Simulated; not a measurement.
# Gold, simple cubic: r²SCAN0 after r²SCAN

How do the levels change when part of the exchange is made exact, and what does it cost? Spin polarisation is left out. The geometry was relaxed under r²SCAN beforehand and is kept. Exact exchange is dear, so the k-mesh is coarse, and r²SCAN is run on the same mesh for comparison.

Program: an electronic-structure code. Level of theory: DFT, plane waves (500 eV) with PBE-made PAW files, scalar-relativistic; functionals as named at each step. These are calculated values, not measurements.

### Step 1. The starting structure

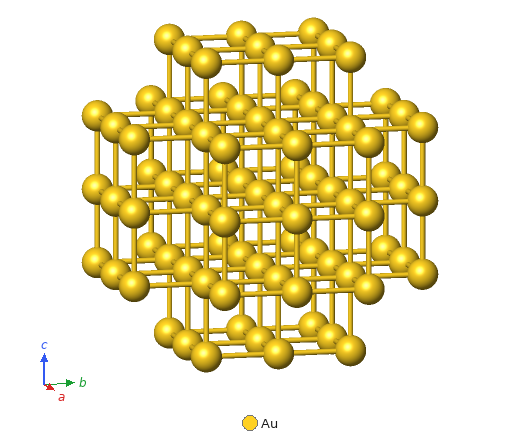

Start, viewed slightly off an axis; gold amber. 2×2×2 cells are drawn. Any atoms on the faces are drawn again on the opposite ones, and bonded neighbours outside are added.

Structure file:

```
CELL_PARAMETERS angstrom
2.71964 0.00000 0.00000
0.00000 2.71964 0.00000
0.00000 0.00000 2.71964
ATOMIC_POSITIONS crystal
Au 0.00000 0.00000 0.00000
```

### Step 2. r²SCAN on the coarse mesh

The run with r²SCAN.

Contents of input.yaml:

```yaml
crystal:
  lattice:
    - [2.7196404556, 0.0, 0.0]
    - [0.0, 2.7196404556, 0.0]
    - [0.0, 0.0, 2.7196404556]
  atoms:
    - { symbol: Au, position: [0.0, 0.0, 0.0] }
hamiltonian:
  xc: r2scan
  pseudopotentials:
    kind: paw
    paw:
      Au: "pseudopotentials/Au.paw"
basis:
  ecutwfc: 500
  fft_grid_basis: typed
kpoints:
  mp_grid: { grid: [6, 6, 6], shift: [0, 0, 0] }
magnetization:
  spin_polarized: false
scf:
  occupations: { method: fermi_dirac, width: 0.1 }
```

Started as:

```bash
$ dft run input.yaml --threads 4 --pin off --max-ram 8192MiB --backend cpu --events-out ev --progress --plain --runs-dir out
```

Output:

```text
Warning: RAYON_NUM_THREADS=4 ignored (pool sized by the plan → 4); use --threads N
Engine: dft, aarch64-unknown-linux-gnu
Pseudopotentials: kind: paw
Pseudopotential: Au, paw, valence charge 19, recommended cutoff 500 eV (meta_gga), <dir>
Functional definition: r2SCAN
  parameter k0 = 0.174
  parameter k1 = 0.065
  parameter a1 = 4.9479
  exchange = r2scan_x(k0 = k0, k1 = k1, a1 = a1)
  correlation = r2scan_c
Crystal: 1 atoms, lattice volume = 20.116 Å³
Basis set: ecut = 500 eV, 485 PW (Γ), exchange–correlation on 80×80×80 points (64 copies of the dense FFT grid, shifted against one another)
Bands: 14, of which v1, the nominal top of the filled ones, is band 10 counted from 1 (9 counted from 0)
Symmetry: 48 space group operations
Space group: Pm-3m (ITA 221), of the structure as read, at distance tolerance 2.7e-5 Å
k-points: 20 of 216
Non-local potential: Au, projectors of the file, l = 0: 3, l = 1: 2, l = 2: 2, l = 3: 1
PAW form: soft (Blöchl's): semilocal exchange-correlation on the pseudo side does not see the compensation charge
PAW frozen core: Au, regenerated for the run's functional (the file was generated under x = pbe(κ = 0.804, μ = 0.2195149727645171), c = pbe(β = 0.06672455060314922))
PAW one-centre angular grid: Au, 590 points (default); XC on 160 Gauss nodes
Initial density: superposition of atomic densities (neutral atoms: chi_scale 0, normalization atom), corrected by the library's trained network
Initial wavefunctions: pseudopotential atomic-orbital guess
Functional: x = r2scan, c = r2scan; τ floored in thin density (d = 2e-4 eV/Å³)
SCF iter   1: F=—  HF=-13163.388197 eV  |F-HF|=—  |Δ(HF+E_count)|=         —  Δρ=1.47e-2  dr2=4.66e-2  dr2_τ=8.62e-3  ethr=1.77e-3  ⟨swp⟩=5.1  Hψ=1465  notcnv=0
preconditioner: auto → none  [insulator: Δε(μ)=1.326 eV  Ē_g=16.126 eV  σ=0.100 eV  W_gap=0.57  n_scr=6 (ndim 8)  ℏωp=27.5 eV  f_vac=0.009  D(μ)=0.76/eV (n_scr^D=6)  ε∞_Penn≈3.9]
SCF iter   2: F=—  HF=-13163.387278 eV  |F-HF|=—  |Δ(HF+E_count)|=   9.19e-4  Δρ=8.80e-3  dr2=1.20e-2  dr2_τ=3.52e-3  ethr=2.45e-4  ⟨swp⟩=2.3  Hψ=618  notcnv=0  defer=7
SCF iter   3: F=—  HF=-13163.384335 eV  |F-HF|=—  |Δ(HF+E_count)|=   2.94e-3  Δρ=2.43e-3  dr2=3.13e-4  dr2_τ=8.60e-5  ethr=6.30e-5  ⟨swp⟩=2.7  Hψ=428  notcnv=0  defer=7
SCF iter   4: F=—  HF=-13163.384425 eV  |F-HF|=—  |Δ(HF+E_count)|=   9.01e-5  Δρ=2.16e-4  dr2=4.60e-6  dr2_τ=1.51e-6  ethr=1.65e-6  ⟨swp⟩=2.2  Hψ=449  notcnv=0  defer=7
SCF iter   5: F=—  HF=-13163.384423 eV  |F-HF|=—  |Δ(HF+E_count)|=   2.00e-6  Δρ=6.41e-5  dr2=3.08e-7  dr2_τ=6.39e-8  ethr=2.42e-8  ⟨swp⟩=2.9  Hψ=472  notcnv=0  defer=7
SCF iter   6: F=-13163.384424 eV  HF=-13163.384424 eV  |F-HF|=5.19e-9  |Δ(HF+E_count)|=   3.08e-7  Δρ=1.06e-5  dr2=1.41e-8  dr2_τ=1.13e-9  ethr=5.26e-10  ⟨swp⟩=2.2  Hψ=559  notcnv=0
SCF 1 converged in 6 iterations: F = -13163.384424 eV  dr2 = 1.41e-8
SCF converged after 6 iterations
Free energy (F): -13163.384424 eV
Harris-Foulkes:  -13163.384424 eV  (|F-HF|=5.19e-9)
Internal energy: -13163.361013 eV  (E = F + TS)
E sigma→0 (E₀):  -13163.372718 eV
Entropy (-TS):   -0.023411 eV (-23.411 meV/atom)
Fermi energy:    15.712613 eV
--- Per-component energies (eV) ---
  E_band       = -299.388205
  E_kinetic    = 605.202703
  E_local      = -2047.087153  (includes V_loc(G=0)·N_el)
  E_nonlocal   = 74.987222
  E_hartree    = 864.150534
  E_xc         = -217.953652
  E_vxc        = -306.714832  (∫ρ·V_xc dr)
  E_paw        = -9730.905323  (= ΣΔE_a)
  E_vpaw       = -375.148650  (= ΣTr[D̂ρ^β])
  E_aug_tail   = 0.000752  (compensation charges beyond the density's cutoff)
  E_vtau       = 21.067632  (kinetic-family band-sum trace: ∫τ·v_τ [+ j·A + Jᵃ·Aᵃ] dr)
  E_ewald      = -2711.579772
  E_core_change = -0.176324  (= ΣΔE_core)
  E_smearing   = -0.023411  (= −TS)
  E_closure    = 0.000000  (closes the sum)
  Σ components = -13163.384424   (vs F -13163.384424, Δ=0.00e0)
```

Run time: 0.48 s. Hardware: 4 threads of Arm Neoverse V2, shared host; peak memory 0.26 GiB.

(Continued in part 2 of 2.)
